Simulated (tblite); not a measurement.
**IPEA1-xTB run of C3H4Br (SMILES [H]/[C]=C\CBr)**

Aim: the electronic atomisation energy of C3H4Br at IPEA1-xTB, from 4 runs. 

Program for the calculation: tblite 0.8.0.

13 further runs of the same task are left out: 13 set aside as unsound or not needed.

## (1) The system as given

C3H4Br: 8 atoms, total charge 0, spin state doublet. SMILES: `[H]/[C]=C\CBr`. Geometry: relaxed at GFN2-xTB.

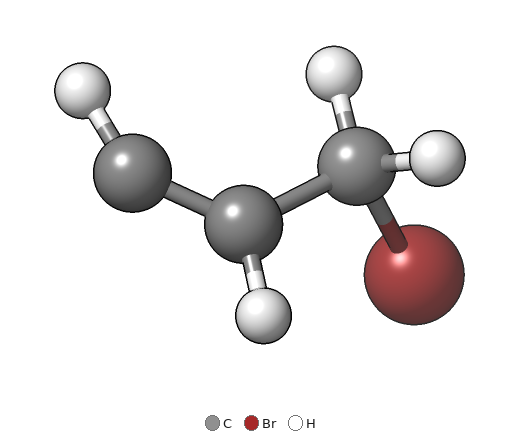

The structure, seen from a chosen angle (carbon grey, bromine red, hydrogen white).

## (2) Energy and gradient at IPEA1-xTB

Input file script.py:

```python
import json
import numpy as np
from tblite.interface import Calculator

symbols = ["C", "C", "C", "Br", "H", "H", "H", "H"]
numbers = np.array([6, 6, 6, 35, 1, 1, 1, 1])
positions = np.array([
    [-0.037510, 1.652950, -0.296050],
    [-0.177160, 0.595070, 0.428140],
    [0.235680, -0.799290, 0.010140],
    [-1.317420, -1.995690, -0.069110],
    [0.317790, 1.950290, -1.253720],
    [-0.621170, 0.638410, 1.416610],
    [0.913110, -1.235410, 0.744220],
    [0.686690, -0.806340, -0.980230],
]) / 0.52917721

calculator = Calculator("IPEA1-xTB", numbers, positions, charge=0, uhf=1)
calculator.set("verbosity", 0)
calculator.set("accuracy", 0.1)
calculator.add("spin-polarization", 1.0)
res = calculator.singlepoint()

print(f"Total energy: {res.get('energy') * 2625.4996:.8f} kJ/mol")
eps = np.atleast_2d(res.get("orbital-energies")) * 27.211386
occ = np.atleast_2d(res.get("orbital-occupations"))
filled = occ.sum(axis=0) if eps.shape[0] == 1 else occ[0]
homo = np.nonzero(filled > 0.5)[0].max()
print(f"HOMO {eps[0, homo]:.4f} eV")
if homo + 1 < eps.shape[1]:
    print(f"LUMO {eps[0, homo + 1]:.4f} eV, gap {eps[0, homo + 1] - eps[0, homo]:.4f} eV")
mu = res.get("dipole") * 2.541746
print(f"Dipole moment: {np.linalg.norm(mu):.4f} D, components " + " ".join(f"{c:.4f}" for c in mu))
q = res.get("charges")
g = res.get("gradient")
print("atom     charge      dE/dx        dE/dy        dE/dz   (Eh/bohr)")
for i, s in enumerate(symbols):
    print(f"{s:<2}{i + 1:<3} {q[i]:9.4f} {g[i, 0]:12.7f} {g[i, 1]:12.7f} {g[i, 2]:12.7f}")
print(f"gradient norm {np.linalg.norm(g):.6f} Eh/bohr")
out = {k: np.asarray(res.get(k)).tolist() for k in ("energy", "gradient", "charges", "dipole", "orbital-energies", "orbital-occupations")}
out.update(symbols=symbols, positions=(positions * 0.529177210903).tolist())
json.dump(out, open("results.json", "w"))
```

Started as:

```bash
$ python script.py
```

Log:

```text
Total energy: -34678.73505248 kJ/mol
HOMO -9.6675 eV
LUMO -6.4938 eV, gap 3.1737 eV
Dipole moment: 2.0803 D, components 2.0464 0.3537 -0.1225
atom     charge      dE/dx        dE/dy        dE/dz   (Eh/bohr)
C 1     -0.0723   -0.0012115   -0.0037778    0.0058552
C 2     -0.0337    0.0040714    0.0141128   -0.0041348
C 3      0.0014    0.0024088   -0.0014243   -0.0007556
Br4     -0.0786   -0.0067034   -0.0083087   -0.0009414
H 5      0.0514   -0.0012646   -0.0024045    0.0022863
H 6      0.0425   -0.0003035    0.0019363   -0.0022313
H 7      0.0457    0.0020200   -0.0011860    0.0028766
H 8      0.0436    0.0009828    0.0010522   -0.0029550
gradient norm 0.021263 Eh/bohr
```

Wall time 0.51 s (1 thread of Intel Xeon at 2.50GHz (Skylake/Cascade Lake), shared host).

## (3) The Br atom: a single-point energy at IPEA1-xTB

Input file script.py:

```python
import json
import numpy as np
from ase import Atoms
from ase.units import Bohr
from tblite.ase import TBLite
from ase.units import kJ, mol as mol_
from ase.units import Debye

system = Atoms(["Br"], positions=Bohr * np.array([
    [0.000000, 0.000000, 0.000000],
]))
start = system.get_positions()

system.calc = TBLite(
    method="IPEA1-xTB",
    multiplicity=2,
    accuracy=0.1,
    spin_polarization=1.0,
    verbosity=0,
)
print(f"E: {system.get_potential_energy() / (kJ / mol_):.6f} kJ/mol")
print(f"Dipole: {np.linalg.norm(system.get_dipole_moment()) / Debye:.4f} D")
print("Charges:", np.round(system.get_charges(), 4))
json.dump(dict(energy=system.get_potential_energy(), forces=system.get_forces().tolist(), dipole=system.get_dipole_moment().tolist(), charges=system.get_charges().tolist(),
               symbols=system.get_chemical_symbols(), start=start.tolist(), final=system.positions.tolist()), open("results.json", "w"))
```

Run the same way, it converges to -3.82488 Eh (log not shown).

## (4) The C atom: the energy at IPEA1-xTB

Input file job.py:

```python
# IPEA1-xTB single point
import json
import numpy as np
from tblite.interface import Calculator

symbols = ["C"]
numbers = np.array([6])
positions = np.array([  # bohr
    [0.000000, 0.000000, 0.000000],
])

calculator = Calculator("IPEA1-xTB", numbers, positions, charge=0, uhf=2)
calculator.set("accuracy", 0.1)
calculator.add("spin-polarization", 1.0)
res = calculator.singlepoint()

print(f"Total energy: {res.get('energy'):.8f} Eh")
eps = np.atleast_2d(res.get("orbital-energies")) * 27.211386
occ = np.atleast_2d(res.get("orbital-occupations"))
filled = occ.sum(axis=0) if eps.shape[0] == 1 else occ[0]
homo = np.nonzero(filled > 0.5)[0].max()
print(f"HOMO {eps[0, homo]:.4f} eV")
if homo + 1 < eps.shape[1]:
    print(f"LUMO {eps[0, homo + 1]:.4f} eV, gap {eps[0, homo + 1] - eps[0, homo]:.4f} eV")
mu = res.get("dipole") * 2.541746
print(f"dipole: {np.linalg.norm(mu):.4f} D, components " + " ".join(f"{c:.4f}" for c in mu))
q = res.get("charges")
print("Charges:", " ".join(f"{s}{i + 1}={c:+.4f}" for i, (s, c) in enumerate(zip(symbols, q))))
out = {k: np.asarray(res.get(k)).tolist() for k in ("energy", "gradient", "charges", "dipole", "orbital-energies", "orbital-occupations")}
out.update(symbols=symbols, positions=(positions * 0.529177210903).tolist())
json.dump(out, open("results.json", "w"))
```

Run the same way, it converges to -1.93940 Eh (log not shown).

## (5) The H atom: a single-point energy at IPEA1-xTB

Input file job.py:

```python
"""IPEA1-xTB single point with ASE"""
import json
import numpy as np
from ase import Atoms
from tblite.ase import TBLite
from ase.units import Debye

mol = Atoms(
    symbols=["H"],
    positions=[
        [0.000000, 0.000000, 0.000000],
    ],
)
start = mol.get_positions()

mol.calc = TBLite(
    method="IPEA1-xTB",
    multiplicity=2,
    accuracy=0.1,
    spin_polarization=1.0,
    verbosity=0,
)
print(f"Energy: {mol.get_potential_energy():.6f} eV")
print(f"Dipole: {np.linalg.norm(mol.get_dipole_moment()) / Debye:.4f} D")
for a, q in zip(mol, mol.get_charges()):
    print(f"{a.symbol}{a.index + 1} {q:+.4f}")
json.dump(dict(energy=mol.get_potential_energy(), forces=mol.get_forces().tolist(), dipole=mol.get_dipole_moment().tolist(), charges=mol.get_charges().tolist(),
               symbols=mol.get_chemical_symbols(), start=start.tolist(), final=mol.positions.tolist()), open("results.json", "w"))
```

Run the same way, it converges to -0.42249 Eh (log not shown).

## (6) What came out

Level: IPEA1-xTB.

| quantity | value |
| --- | --- |
| molecule: total energy | -13.20843 Eh |
| molecule: dipole moment | 2.08 D |
| molecule: HOMO energy (as the program lists it) | -9.67 eV |
| molecule: LUMO energy (as the program lists it) | -6.49 eV |
| molecule: largest force on an atom | 0.785 eV/Å |
| Br atom: total energy | -3.82488 Eh |
| Br atom: dipole moment | 0.00 D |
| Br atom: largest force on an atom | 0.000 eV/Å |
| C atom: total energy | -1.93940 Eh |
| C atom: dipole moment | 0.00 D |
| C atom: HOMO energy (as the program lists it) | -11.01 eV |
| C atom: LUMO energy (as the program lists it) | -4.73 eV |
| C atom: largest force on an atom | 0.000 eV/Å |
| H atom: total energy | -0.42249 Eh |
| H atom: dipole moment | 0.00 D |
| H atom: largest force on an atom | 0.000 eV/Å |
| electronic atomisation energy | 51.032 eV |

In words: Taking the molecule apart into free atoms costs 51.03 eV (4924 kJ/mol), before zero-point energy and without spin-orbit coupling. The largest force (molecule) is 0.78 eV/Å: the shape isn't a stationary point for this species at this level. Tight-binding and semi-empirical models aren't fitted to free atoms, so this value can be far from the true one.
